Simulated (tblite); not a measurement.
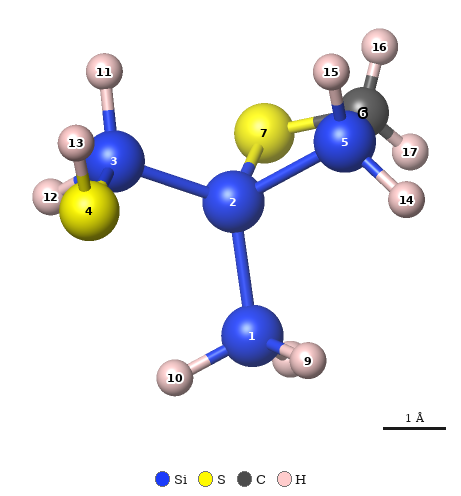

The input geometry (ball-and-stick view, seen at a tilt; atoms are numbered from 1 in the order of the input).

# Run report: CH₁₀S₂Si₄, geometry relaxation (part 1 of 2)

CH₁₀S₂Si₄, computed with GFN2-xTB geometry optimisation, gas phase (tblite 0.8.0).

It belongs to a series of runs on one base structure; here: H on Si replaced by SH.

Input:
```
{"job": {"kind": "relax", "xc": "GFN2-xTB", "basis": "xTB"}, "charge": 0, "multiplicity": 1}
Si     0.352300     2.362100     0.109700
Si     0.027400     0.225600    -0.371100
Si     1.838700    -0.928000    -0.956400
S      3.396700    -0.850900     0.507500
Si    -1.291700    -0.713700     1.156800
C     -2.603500    -0.534100    -0.188000
S     -1.616800    -0.184700    -1.687500
H     -0.692600     3.213200    -0.472000
H      0.311000     2.508900     1.584800
H      1.676600     2.764000    -0.331100
H      1.534700    -2.324300    -1.311100
H      2.373500    -0.238500    -2.151500
H      3.697700    -2.197300     0.871000
H     -1.580500     0.161300     2.287800
H     -1.000500    -2.085200     1.507400
H     -3.143400    -1.498000    -0.248100
H     -3.286900     0.331700    -0.019400
```

The first line tells a small driver script what to run in tblite; the rest is the geometry in Å.

Machine: 1 CPU thread, shared host.

Launched with:
```bash
OMP_NUM_THREADS=1 python <driver script> task.json out
```

What the program printed:
```
step      E/eV     max force
  0    -561.11531    1.966
  1    -561.32604    1.134
  2    -561.47782    0.710
  3    -561.52562    0.709
  4    -561.66148    0.566
  5    -561.69249    0.583
  6    -561.76056    0.415
  7    -561.80622    0.445
  8    -561.84847    0.434
  9    -561.87883    0.475
 10    -561.89996    0.391
 11    -561.91060    0.254
 12    -561.91935    0.184
 13    -561.92622    0.207
 14    -561.93243    0.241
 15    -561.93730    0.203
 16    -561.94015    0.120
 17    -561.94186    0.127
 18    -561.94347    0.156
 19    -561.94524    0.150
 20    -561.94688    0.119
 21    -561.94821    0.101
 22    -561.94938    0.108
 23    -561.95061    0.110
 24    -561.95193    0.092
 25    -561.95316    0.089
 26    -561.95419    0.073
 27    -561.95512    0.070
 28    -561.95611    0.102
 29    -561.95731    0.126
 30    -561.95866    0.097
 31    -561.95991    0.087
 32    -561.96104    0.100
 33    -561.96222    0.125
 34    -561.96342    0.137
 35    -561.96447    0.095
 36    -561.96539    0.087
 37    -561.96637    0.108
 38    -561.96750    0.101
 39    -561.96863    0.083
 40    -561.96948    0.059
 41    -561.97008    0.059
 42    -561.97072    0.063
 43    -561.97175    0.100
 44    -561.97343    0.112
 45    -561.97562    0.128
 46    -561.97773    0.115
 47    -561.97950    0.116
 48    -561.98093    0.104
 49    -561.98215    0.093
 50    -561.98339    0.082
 51    -561.98428    0.140
 52    -561.98576    0.147
 53    -561.98708    0.128
 54    -561.99025    0.095
 55    -561.99104    0.094
 56    -561.99279    0.077
 57    -561.99432    0.100
 58    -561.99568    0.095
 59    -561.99702    0.087
 60    -561.99836    0.118
 61    -561.99980    0.095
 62    -562.00085    0.178
 63    -562.00239    0.071
 64    -562.00345    0.057
 65    -562.00413    0.056
 66    -562.00475    0.060
 67    -562.00545    0.085
 68    -562.00621    0.091
 69    -562.00682    0.067
 70    -562.00720    0.046
 71    -562.00738    0.090
 72    -562.00769    0.046
 73    -562.00805    0.038
 74    -562.00849    0.051
 75    -562.00894    0.048
 76    -562.00920    0.031
 77    -562.00937    0.033
 78    -562.00954    0.036
 79    -562.00982    0.051
 80    -562.01018    0.051
 81    -562.01051    0.045
 82    -562.01072    0.028
 83    -562.01086    0.032
 84    -562.01102    0.043
 85    -562.01122    0.050
 86    -562.01147    0.046
 87    -562.01175    0.041
 88    -562.01207    0.044
 89    -562.01238    0.036
 90    -562.01269    0.033
 91    -562.01296    0.041
 92    -562.01316    0.045
 93    -562.01335    0.045
 94    -562.01361    0.046
 95    -562.01391    0.044
 96    -562.01417    0.034
 97    -562.01430    0.024
 98    -562.01432    0.028
 99    -562.01436    0.014
100    -562.01439    0.015
101    -562.01452    0.032
102    -562.01470    0.045
103    -562.01500    0.049
104    -562.01531    0.034
105    -562.01551    0.027
106    -562.01559    0.026
107    -562.01575    0.034
108    -562.01597    0.052
109    -562.01631    0.057
110    -562.01660    0.036
111    -562.01673    0.017
112    -562.01677    0.015
113    -562.01681    0.017
114    -562.01687    0.017
115    -562.01697    0.020
116    -562.01712    0.026
117    -562.01727    0.027
118    -562.01735    0.018
119    -562.01738    0.010
```

Trajectory as extended XYZ (Å, eV, eV/Å), 13 of the 120 frames kept, from step=0 to step=119:
```
17
Properties=species:S:1:pos:R:3:forces:R:3 step=0 energy=-561.11531
Si    0.3523    2.3621    0.1097    0.0150   1.8860   0.5540
Si    0.0274    0.2256   -0.3711    0.4390  -0.3080  -0.3250
Si    1.8387   -0.9280   -0.9564    0.6900  -0.9220  -1.3160
S     3.3967   -0.8509    0.5075    0.5790  -1.2740   0.6930
Si   -1.2917   -0.7137    1.1568   -0.3280  -0.1020   1.3910
C    -2.6035   -0.5341   -0.1880   -0.8450  -0.1480   0.3450
S    -1.6168   -0.1847   -1.6875   -0.5810  -0.2010  -0.4450
H    -0.6926    3.2132   -0.4720    0.1410   0.1220   0.0690
H     0.3110    2.5089    1.5848    0.0050   0.0690  -0.2690
H     1.6766    2.7640   -0.3311    0.1380   0.1840  -0.0630
H     1.5347   -2.3243   -1.3111    0.3450   0.1150   0.1200
H     2.3735   -0.2385   -2.1515    0.1760  -0.2990   0.2250
H     3.6977   -2.1973    0.8710   -0.5680   1.4750  -0.6290
H    -1.5805    0.1613    2.2878   -0.1610  -0.1730   0.2070
H    -1.0005   -2.0852    1.5074   -0.1800  -0.3280   0.2030
H    -3.1434   -1.4980   -0.2481   -0.1280   0.7990  -0.5190
H    -3.2869    0.3317   -0.0194    0.2630  -0.8960  -0.2410
17
Properties=species:S:1:pos:R:3:forces:R:3 step=10 energy=-561.89996
Si    0.3772    2.5055    0.1037    0.0520   0.0530   0.0220
Si    0.1056    0.2152   -0.3195    0.0570  -0.0560   0.1330
Si    1.9000   -1.0120   -1.1256    0.1020   0.0380   0.1090
S     3.3612   -0.8435    0.4822   -0.0710   0.1440  -0.0080
Si   -1.3427   -0.7386    1.2612   -0.0760  -0.1050  -0.0200
C    -2.6542   -0.5970   -0.1409    0.0820   0.0510  -0.0690
S    -1.6131   -0.2102   -1.6157   -0.3430   0.0110  -0.1870
H    -0.6453    3.3930   -0.4497    0.0160  -0.0020  -0.0540
H     0.3202    2.6438    1.5603    0.0030   0.0600   0.0750
H     1.6986    2.9475   -0.3304    0.0270   0.0550  -0.0530
H     1.7717   -2.4568   -1.3267    0.0590   0.0770  -0.0590
H     2.6227   -0.3923   -2.2346   -0.0420  -0.1280  -0.0930
H     3.5489   -2.1241    0.7132   -0.0040  -0.1260  -0.0140
H    -1.7011    0.0401    2.4420   -0.1210   0.0330   0.0810
H    -1.1595   -2.1305    1.6498   -0.0460  -0.1760   0.0560
H    -3.2625   -1.4716   -0.3909    0.2430   0.1410   0.1490
H    -3.3347    0.2434    0.0109    0.0600  -0.0700  -0.0670
17
Properties=species:S:1:pos:R:3:forces:R:3 step=20 energy=-561.94688
Si    0.3975    2.5211    0.1146   -0.0110  -0.0580  -0.0270
Si    0.1048    0.2115   -0.3026    0.0520  -0.0230   0.1040
Si    1.9136   -0.9959   -1.1312   -0.0350   0.0120   0.0180
S     3.3371   -0.8238    0.5044   -0.0290  -0.0190  -0.0080
Si   -1.3543   -0.7746    1.2838    0.0090   0.0240  -0.0210
C    -2.6342   -0.5848   -0.1348    0.0110   0.0070  -0.0580
S    -1.6299   -0.1687   -1.6173   -0.0400   0.0040  -0.0070
H    -0.6169    3.3945   -0.4713   -0.0480   0.0020  -0.0440
H     0.3331    2.6986    1.5661    0.0180   0.0330   0.0630
H     1.6996    2.9875   -0.3484    0.0820   0.0030  -0.0260
H     1.8293   -2.4398   -1.3480   -0.0290  -0.0200   0.0210
H     2.6320   -0.4702   -2.2900    0.0020   0.0310  -0.0280
H     3.5301   -2.1190    0.6796    0.0240   0.0410  -0.0030
H    -1.7750   -0.0022    2.4577   -0.0160  -0.0180   0.0040
H    -1.2277   -2.1806    1.6834   -0.0230   0.0100  -0.0220
H    -3.2105   -1.4784   -0.3635    0.0260   0.0220  -0.0190
H    -3.3356    0.2367    0.0066    0.0080  -0.0500   0.0520
17
Properties=species:S:1:pos:R:3:forces:R:3 step=30 energy=-561.95866
Si    0.4245    2.5276    0.1208   -0.0070  -0.0950  -0.0200
Si    0.1189    0.2128   -0.2581   -0.0130  -0.0110   0.0540
Si    1.9008   -0.9954   -1.1359   -0.0460   0.0100   0.0150
S     3.3034   -0.8037    0.5126    0.0400  -0.0260   0.0100
Si   -1.3701   -0.7900    1.2970    0.0600   0.0100  -0.0200
C    -2.6203   -0.5862   -0.1405    0.0000  -0.0020   0.0180
S    -1.6131   -0.1067   -1.5971   -0.0470   0.0250   0.0200
H    -0.6129    3.3414   -0.5103   -0.0060   0.0350  -0.0150
H     0.3670    2.7634    1.5648    0.0070   0.0350   0.0370
H     1.7278    2.9717   -0.3652    0.0400   0.0190  -0.0180
H     1.8016   -2.4433   -1.3284    0.0000   0.0200   0.0010
H     2.6049   -0.4697   -2.3089   -0.0180  -0.0300   0.0470
H     3.5687   -2.0896    0.6597    0.0190   0.0420  -0.0250
H    -1.8233   -0.0335    2.4724    0.0190  -0.0390  -0.0270
H    -1.2734   -2.2064    1.6673    0.0140   0.0110   0.0120
H    -3.1683   -1.4864   -0.4021   -0.0310  -0.0140  -0.0290
H    -3.3432    0.2061    0.0408   -0.0330   0.0090  -0.0610
17
Properties=species:S:1:pos:R:3:forces:R:3 step=40 energy=-561.96948
Si    0.4673    2.5339    0.1294   -0.0020  -0.0360  -0.0080
Si    0.1105    0.2192   -0.1920   -0.0230   0.0260   0.0070
Si    1.8664   -1.0024   -1.0928   -0.0240   0.0150  -0.0380
S     3.3023   -0.7726    0.5195    0.0090  -0.0250   0.0210
Si   -1.4028   -0.8282    1.2964    0.0270   0.0180   0.0040
C    -2.6374   -0.5941   -0.1533   -0.0040  -0.0060   0.0250
S    -1.6181   -0.0028   -1.5591   -0.0170  -0.0210  -0.0260
H    -0.5754    3.2988   -0.5533    0.0050   0.0590   0.0010
H     0.4201    2.8736    1.5547    0.0060  -0.0090  -0.0020
H     1.7691    2.9466   -0.3947    0.0070  -0.0060   0.0020
H     1.7586   -2.4498   -1.2919    0.0180   0.0230   0.0470
H     2.5541   -0.4897   -2.2798   -0.0140  -0.0160   0.0090
H     3.6613   -2.0391    0.5957    0.0460  -0.0070  -0.0120
H    -1.8493   -0.0984    2.4870   -0.0270   0.0060   0.0020
H    -1.2872   -2.2443    1.6621   -0.0080  -0.0020  -0.0340
H    -3.1476   -1.4982   -0.4730    0.0070  -0.0430  -0.0230
H    -3.3989    0.1596    0.0340   -0.0060   0.0250   0.0260
17
Properties=species:S:1:pos:R:3:forces:R:3 step=50 energy=-561.98339
Si    0.5006    2.5657    0.1229    0.0070  -0.0210   0.0010
Si    0.0725    0.2553   -0.1535    0.0360   0.0190   0.0490
Si    1.8306   -0.9939   -1.0305   -0.0160  -0.0300  -0.0350
S     3.3020   -0.7832    0.5515   -0.0080   0.0640   0.0510
Si   -1.4414   -0.8517    1.2932    0.0470   0.0090  -0.0040
C    -2.6675   -0.6193   -0.1617   -0.0050   0.0120   0.0040
S    -1.6551    0.0645   -1.5277    0.0220   0.0100  -0.0720
H    -0.4988    3.3704   -0.5815    0.0100   0.0250   0.0180
H     0.4846    2.9549    1.5380   -0.0050  -0.0370  -0.0400
H     1.8193    2.8952   -0.4226   -0.0080  -0.0120   0.0170
H     1.7316   -2.4471   -1.1707   -0.0440  -0.0250  -0.0050
H     2.4879   -0.5302   -2.2562    0.0050  -0.0050   0.0390
H     3.8409   -1.9862    0.4755   -0.0110   0.0200  -0.0580
H    -1.9175   -0.1683    2.4992   -0.0290  -0.0010   0.0030
H    -1.2998   -2.2784    1.5995    0.0100  -0.0120   0.0040
H    -3.1338   -1.5268   -0.5337    0.0070  -0.0700   0.0270
H    -3.4631    0.0912    0.0474   -0.0180   0.0530   0.0000
17
Properties=species:S:1:pos:R:3:forces:R:3 step=60 energy=-561.99836
Si    0.5309    2.5835    0.1070    0.0120   0.0230  -0.0050
Si    0.0506    0.2806   -0.1271   -0.0020   0.0380   0.0350
Si    1.7837   -1.0181   -0.9731   -0.0240   0.0340   0.0380
S     3.2574   -0.7681    0.5988    0.0130  -0.1040  -0.0260
Si   -1.4632   -0.8578    1.2956    0.0480   0.0280   0.0110
C    -2.6755   -0.6315   -0.1681    0.0090  -0.0150  -0.0630
S    -1.6597    0.0821   -1.5182   -0.0110   0.0070  -0.0530
H    -0.4228    3.4605   -0.5828    0.0540  -0.0630   0.0220
H     0.5262    2.9624    1.5237    0.0090  -0.0170  -0.0070
H     1.8706    2.8420   -0.4325   -0.0580  -0.0040   0.0270
H     1.6444   -2.4713   -1.0830   -0.0090  -0.0180  -0.0110
H     2.4622   -0.5783   -2.1907    0.0200  -0.0180  -0.0610
H     3.9615   -1.8491    0.2985   -0.0120   0.1120   0.0340
H    -2.0016   -0.2337    2.5049   -0.0080   0.0190   0.0390
H    -1.2823   -2.2904    1.5550    0.0160  -0.0030   0.0190
H    -3.0957   -1.5603   -0.5458   -0.0660   0.0180   0.0120
H    -3.4936    0.0595    0.0267    0.0070  -0.0380  -0.0100
```

Cost: the GFN2-xTB geometry optimisation behind this (17 atoms in its input) took 1.6 s on one thread of Arm Neoverse V1, with a peak memory of 0.18 GiB. The machine was shared with other jobs, which can slow a run.
